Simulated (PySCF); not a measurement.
C₇H₇F (SMILES C=CC1=C(F)CC=C1)

The calculation's input:

```
{"job": {"kind": "sp", "xc": "wB97X", "basis": "ma-def2-SVP", "d3": "d3bj", "grid": 2}, "charge": 0, "multiplicity": 1}
C      2.633986     0.616627     0.147924
C      1.721802    -0.148300    -0.440715
C      0.301364    -0.112990    -0.170665
C     -0.642779    -0.891519    -0.744054
F     -0.447445    -1.841780    -1.671549
C     -2.006863    -0.595317    -0.226709
C     -1.712948     0.495890     0.750531
C     -0.401171     0.755871     0.767912
H      3.678209     0.536419    -0.099729
H      2.376235     1.347599     0.894914
H      2.021544    -0.873234    -1.187245
H     -2.461398    -1.468136     0.247924
H     -2.684363    -0.271683    -1.020197
H     -2.477418     0.974300     1.333985
H      0.092418     1.492234     1.373849
```

Command:

```sh
OMP_NUM_THREADS=1 python redox_run.py task.json out
```

Geometry: GFN2-xTB.

All numbers below come from PySCF, DFT single point, gas phase, functional wB97X.

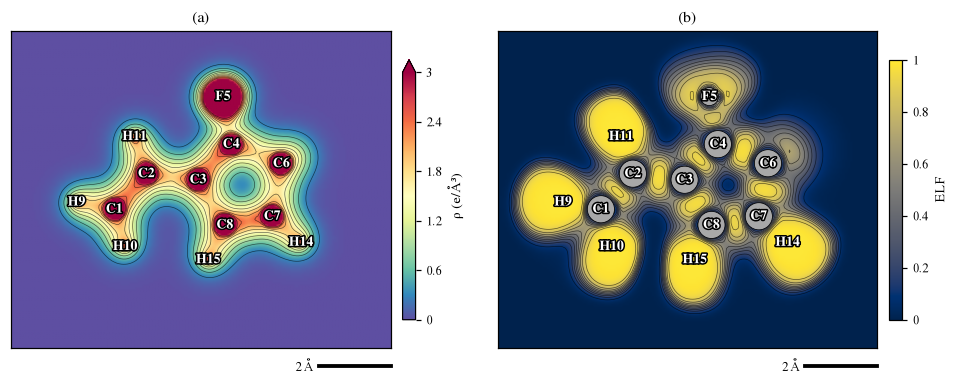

Figure 1. (a) electron density; (b) electron localisation function on the plane of atoms C3, C8 and H15. Grey discs cover the atomic cores in the ELF map.

**What does the map show?**

The section cuts through C, F and H sites.
C–C (1.33 Å): ρ is about 2.3 e/Å³ halfway; the ELF peaks at about 0.95 between the atoms: a multiple bond.
C–F (1.34 Å): ρ is about 2.3 e/Å³ halfway; the ELF peaks at about 0.85 between the atoms (a shared but strongly polarised pair).
C–H (1.07 Å): ρ is about 2 e/Å³ halfway; the ELF climbs to about 1 towards the hydrogen, as it does in any bond to H: an ordinary covalent bond to hydrogen.
C–C (1.45 Å): ρ is about 1.9 e/Å³ halfway; the ELF peaks at about 0.95 between the atoms: localised, covalent bonding.
C–C (1.49 Å): ρ is about 1.8 e/Å³ halfway; the ELF peaks at about 0.95 between the atoms (a covalent bond).
The ELF also peaks beside F5, away from the bonds: lone-pair regions.

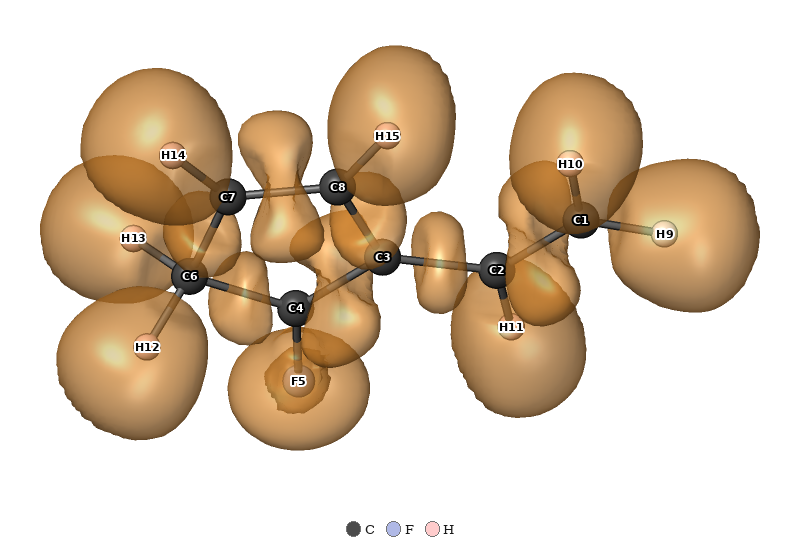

Figure 2. Isosurface of the electron localisation function at 0.75 (orange), seen at an oblique angle. Only the valence region is drawn (cores and ρ < 0.01 e/Å³ removed).

**Where are the electrons localised?**

The surface consists of seven regions between bonded C–C atoms (shared pairs), seven regions around hydrogen nuclei and one region on F in which the atom's valence shell and bonds are merged.

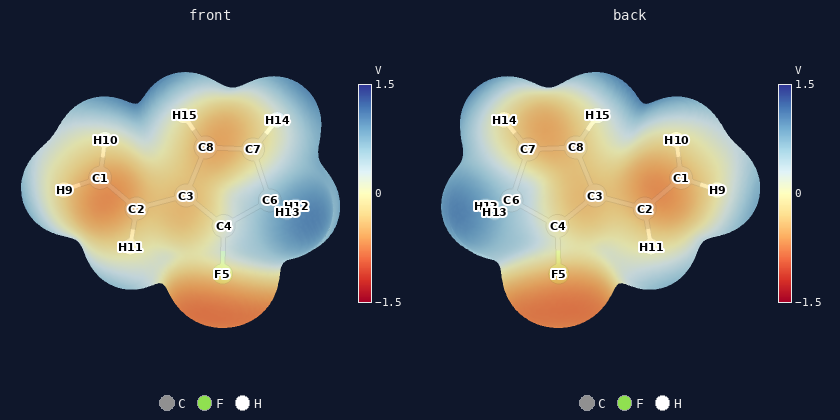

Figure 3. The molecular electrostatic potential painted on the density surface at 0.002 e/bohr³, seen from the front and from behind; red is negative and blue positive.

**Describe the electrostatic potential map.**

The most negative region (about −0.8 V, or −18 kcal/mol for a unit charge) lies over F5, the most positive (about +1.0 V, or +23 kcal/mol for a unit charge) over H10, H12, H13 and H15.

The PySCF run behind this (15 atoms in its input) took 35 s of wall time on one thread of Intel Xeon at 2.7 GHz, with a peak memory of 0.65 GiB. The host was shared with other jobs.
